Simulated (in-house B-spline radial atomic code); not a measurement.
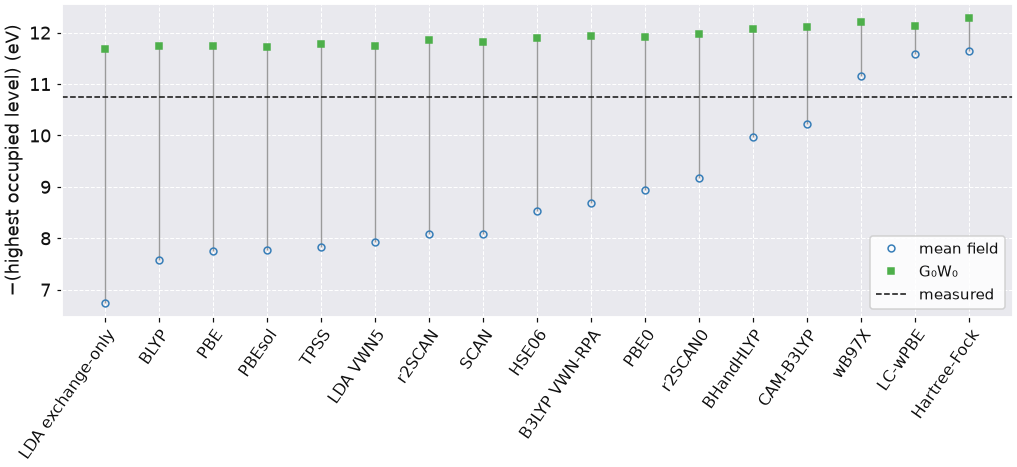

Binding energy of the highest level (6p) of an atom or ion with the configuration [Xe] 4f¹⁴ 5d¹⁰ 6s² 6p⁶, on 17 mean-field starts and after G₀W₀. All-electron spherical atom, scalar X2C, no spin-orbit coupling, Breit or QED terms; computed with a B-spline radial code.

Which atom or ion is it?

Answer. The Rn atom. The mean-field values spread from 6.75 eV (LDA exchange-only) to 11.64 eV (Hartree-Fock); after G₀W₀ they lie between 11.68 eV (LDA exchange-only) and 12.28 eV (Hartree-Fock), so the spread shrinks from 4.89 to 0.60 eV. The measured removal energy is 10.75 eV; the nearest G₀W₀ value is that on LDA exchange-only (11.68 eV).

Known limits: spin-orbit splitting, Breit and QED terms, absent here, matter against the tabulated value.

Timing: 17 timed runs behind this needed 3.2 to 7.9 s of wall time each (median 3.8 s), on one thread of AMD EPYC 9R45 (Zen 5). The hosts were shared with other jobs.
